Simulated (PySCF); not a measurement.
# C$_{2}$H$_{11}$AsB$_{2}$: spin–spin coupling calculation

The run: spin–spin coupling calculation of C$_{2}$H$_{11}$AsB$_{2}$. Method and program: PBE0/aug-cc-pVDZ indirect spin-spin coupling, non-relativistic, gas phase (PySCF 2.14.0).

The geometry comes from this level: GFN2-xTB. It belongs to a series of runs on one base structure; here: PBE0/aug-cc-pVDZ; guess atom; conv 1e-11.

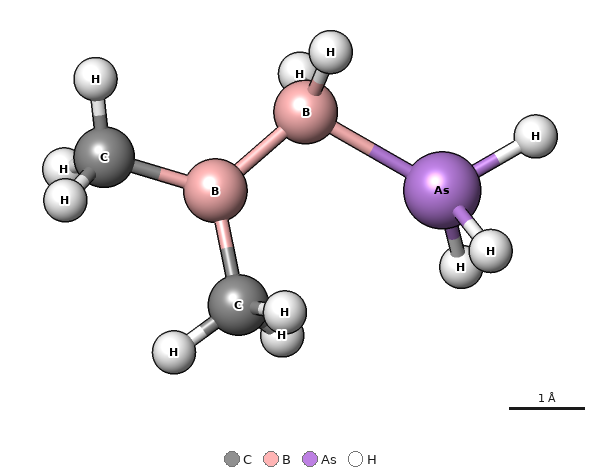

**Figure 1.** The structure (ball-and-stick view, seen at a tilt). Bond lengths as drawn: As–B 2.14 Å, As–H 1.49 Å, B–B 1.67 Å, B–C 1.58 to 1.59 Å, B–H 1.20 Å and C–H 1.09 to 1.10 Å.

### The input
```
{"job": {"kind": "j", "xc": "PBE0", "basis": "aug-cc-pVDZ", "scf": {"guess": "atom", "conv": 1e-11}}, "charge": 0, "multiplicity": 1}
C     -2.222689    -0.261253    -0.860034
B     -0.788607    -0.043185    -0.227501
C     -0.748857     0.603363     1.225359
B      0.630846    -0.459610    -1.013183
As     2.314184    -0.039756     0.238131
H     -2.601383    -1.220729    -0.504279
H     -2.953227     0.485699    -0.552442
H     -2.225861    -0.312726    -1.946045
H     -0.314759     1.605426     1.142925
H     -0.084801     0.042990     1.895024
H     -1.714130     0.707791     1.718219
H      0.930868     0.189531    -1.973535
H      0.826344    -1.620384    -1.229907
H      2.638876     1.299742     0.803568
H      2.602421    -0.724350     1.530407
H      3.703177    -0.243604    -0.258119
```

The first line tells a small driver script what to run in PySCF; the rest is the geometry in Å.

Run on 1 CPU thread, shared host.

Launched with:
```bash
OMP_NUM_THREADS=1 python <driver script> task.json out
```

### Output
```
final grid: 117000 points
cycle   1  E = -2367.3890546798  dE =  1.172e+00  |g| = 1.297e+00  |ddm| = 1.490e+01
cycle   2  E = -2365.2647605966  dE =  2.124e+00  |g| = 2.341e+00  |ddm| = 1.591e+01
cycle   3  E = -2367.8176987191  dE = -2.553e+00  |g| = 4.621e-01  |ddm| = 1.356e+01
cycle   4  E = -2367.8930904617  dE = -7.539e-02  |g| = 1.265e-01  |ddm| = 1.585e+00
cycle   5  E = -2367.8979178656  dE = -4.827e-03  |g| = 3.593e-02  |ddm| = 5.161e-01
cycle   6  E = -2367.8983132992  dE = -3.954e-04  |g| = 8.921e-03  |ddm| = 2.109e-01
cycle   7  E = -2367.8983377539  dE = -2.445e-05  |g| = 2.569e-03  |ddm| = 5.192e-02
cycle   8  E = -2367.8983399815  dE = -2.228e-06  |g| = 4.363e-04  |ddm| = 1.164e-02
cycle   9  E = -2367.8983400456  dE = -6.416e-08  |g| = 1.313e-04  |ddm| = 2.083e-03
cycle  10  E = -2367.8983400519  dE = -6.286e-09  |g| = 2.883e-05  |ddm| = 5.283e-04
cycle  11  E = -2367.8983400521  dE = -2.228e-10  |g| = 1.152e-05  |ddm| = 1.220e-04
cycle  12  E = -2367.8983400522  dE = -2.910e-11  |g| = 2.261e-06  |ddm| = 3.853e-05
cycle  13  E = -2367.8983400522  dE =  9.095e-13  |g| = 3.203e-07  |ddm| = 1.026e-05
converged SCF energy = -2367.8983400522

Indirect spin-spin couplings (Hz)
  i      j    bonds     total        FC       PSO       DSO        SD
  0 C    1 B    1     71.548    72.895    -1.769     0.193     0.228
  0 C    2 C    2      4.225     4.432    -0.217     0.009         -
  0 C    3 B    2     11.695    11.756    -0.051     0.035    -0.046
  0 C    5 H    1    131.561   129.327     1.635     0.600         -
  0 C    6 H    1    135.246   133.256     1.403     0.587         -
  0 C    7 H    1    135.535   133.606     1.361     0.567         -
  0 C    8 H    3      0.138     0.222     0.095    -0.179         -
  0 C    9 H    3      3.062     3.164     0.138    -0.240         -
  0 C   10 H    3      4.398     4.408    -0.086     0.076         -
  0 C   11 H    3      0.065     0.057     0.004     0.003         -
  0 C   12 H    3     -0.008    -0.030     0.012     0.010         -
  0 C   13 H    4     -0.236    -0.089     0.078    -0.225         -
  0 C   15 H    4      1.034     1.308     0.100    -0.373         -
  1 B    2 C    1     60.549    61.677    -1.640     0.214     0.299
  1 B    3 B    1    135.016   135.494    -1.101     0.333     0.289
  1 B    5 H    2     -0.663    -0.854     0.063    -0.117     0.244
  1 B    6 H    2     -2.788    -2.364    -0.239    -0.246     0.060
  1 B    7 H    2     -2.055    -1.525    -0.357    -0.239     0.067
  1 B    8 H    2     -0.693    -0.817    -0.044    -0.031     0.199
  1 B    9 H    2     -0.663    -0.453    -0.253    -0.059     0.102
  1 B   10 H    2     -3.036    -2.550    -0.287    -0.249     0.049
  1 B   11 H    2     -1.285    -1.413    -0.116     0.121     0.123
  1 B   12 H    2     -0.910    -1.030    -0.117     0.112     0.126
  1 B   13 H    3     -0.670    -0.319    -0.062    -0.279    -0.010
  1 B   14 H    3     -0.848    -0.468    -0.046    -0.324    -0.010
  1 B   15 H    3      6.690     7.478     0.102    -0.890    -0.000
  2 C    3 B    2      3.965     4.125    -0.151     0.044    -0.052
  2 C    5 H    3     -0.556    -0.497     0.020    -0.079         -
  2 C    6 H    3      3.868     3.886    -0.095     0.076         -
  2 C    7 H    3      7.238     7.375     0.180    -0.317         -
  2 C    8 H    1    131.505   129.189     1.586     0.730         -
  2 C    9 H    1    131.279   128.971     1.543     0.765         -
  2 C   10 H    1    135.071   133.182     1.248     0.640         -
  2 C   11 H    3      0.672     0.722     0.069    -0.119         -
  2 C   12 H    3      0.619     0.680     0.070    -0.130         -
  2 C   15 H    4      0.272     0.886     0.105    -0.719         -
  3 B    5 H    3     -0.835    -0.897     0.111    -0.042    -0.008
  3 B    6 H    3      4.373     4.374     0.256    -0.267     0.009
  3 B    7 H    3      2.857     2.652    -0.012     0.207     0.010
  3 B    8 H    3     -0.135    -0.196    -0.007     0.085    -0.016
  3 B    9 H    3      0.744     0.646    -0.034     0.148    -0.016
  3 B   10 H    3      4.614     4.646     0.268    -0.325     0.025
  3 B   11 H    1     96.481    95.844    -0.636     1.139     0.134
  3 B   12 H    1     97.048    96.411    -0.640     1.138     0.139
  3 B   13 H    2     -1.000     0.000     0.156    -1.150    -0.006
  3 B   14 H    2     -1.080    -0.081     0.154    -1.148    -0.006
  3 B   15 H    2     -2.681    -1.738     0.116    -1.046    -0.012
  5 H    6 H    2    -16.125   -15.885     2.255    -2.495         -
  5 H    7 H    2    -15.562   -15.301     2.294    -2.555         -
  5 H    8 H    4      1.915     2.237     1.054    -1.376         -
  5 H    9 H    4      1.794     1.819     0.454    -0.479         -
  5 H   11 H    4      2.185     2.288     0.687    -0.790         -
  5 H   12 H    4      2.064     1.823     0.029     0.212         -
  5 H   13 H    5     -0.623     0.014     0.454    -1.091         -
  5 H   15 H    5     -1.045    -0.115     0.397    -1.327         -
  6 H    7 H    2    -10.307    -9.960     2.374    -2.721         -
  6 H    9 H    4      0.710     0.916     0.931    -1.138         -
  6 H   10 H    4      0.334    -0.074    -0.812     1.219         -
  6 H   11 H    4      0.552     0.617     0.590    -0.655         -
  6 H   13 H    5     -0.330    -0.033     0.340    -0.637         -
  6 H   14 H    5     -0.619    -0.128     0.443    -0.934         -
  7 H    8 H    4      1.170     1.407     0.788    -1.025         -
  7 H    9 H    4     -1.155    -0.804     1.036    -1.387         -
  7 H   11 H    4      0.255    -0.135    -0.273     0.663         -
  7 H   12 H    4      0.698     0.441     0.023     0.234         -
  7 H   13 H    5     -0.553     0.004     0.374    -0.932         -
  7 H   14 H    5     -0.708    -0.019     0.436    -1.124         -
  7 H   15 H    5     -0.595     0.201     0.335    -1.131         -
  8 H    9 H    2    -15.875   -16.201     2.107    -1.781         -
  8 H   10 H    2    -13.830   -13.753     2.222    -2.299         -
  8 H   11 H    4      1.135     1.021     0.116    -0.002         -
  8 H   12 H    4      2.059     2.422     0.716    -1.078         -
  8 H   13 H    5      1.400     0.227    -0.727     1.900         -
  8 H   14 H    5     -0.469    -0.049     0.128    -0.549         -
  8 H   15 H    5     -2.206     0.092     0.352    -2.651         -
  9 H   10 H    2    -10.982   -10.963     2.233    -2.251         -
  9 H   11 H    4      1.991     2.338     0.631    -0.978         -
  9 H   13 H    5      0.500     0.245    -0.318     0.572         -
  9 H   14 H    5      1.293     0.075    -0.925     2.144         -
  9 H   15 H    5     -2.492     0.390     0.324    -3.206         -
 10 H   11 H    4     -0.635    -0.346     0.818    -1.107         -
 10 H   12 H    4      1.099     1.353     0.758    -1.012         -
 10 H   14 H    5     -0.213    -0.073     0.520    -0.660         -
 10 H   15 H    5     -1.175     0.364     0.665    -2.204         -
 11 H   12 H    2    -15.444   -15.919     0.886    -0.410         -
 11 H   13 H    3     -2.040    -0.598     0.285    -1.727         -
 11 H   14 H    3     12.121    15.566     0.754    -4.198         -
 11 H   15 H    3     -0.349     0.580     0.180    -1.109         -
 12 H   13 H    3     12.601    16.060     0.758    -4.216         -
 12 H   14 H    3     -1.416    -0.132     0.249    -1.533         -
 12 H   15 H    3     -0.975     0.105     0.221    -1.301         -
 13 H   14 H    2    -13.301   -12.420     0.606    -1.488         -
 13 H   15 H    2    -12.626   -11.674     0.649    -1.602         -
 14 H   15 H    2    -12.753   -11.808     0.653    -1.598         -
```

### Results in brief

| quantity | value |
| --- | --- |
| outcome | converged |
| total energy | −2367.898340 hartree |
| HOMO | −7.07 eV |
| LUMO | −0.55 eV |
| dipole moment | 3.13 D |
| wall time | 2 min |
| peak memory | 0.96 GiB |

### Notes

Settings chosen away from the usual ones: PBE0/aug-cc-pVDZ; guess atom; conv 1e-11. Spin–orbit coupling is left out, which matters for the heavy atoms.

Hardware used: one thread of Arm Neoverse N1. The machine was shared with other jobs.
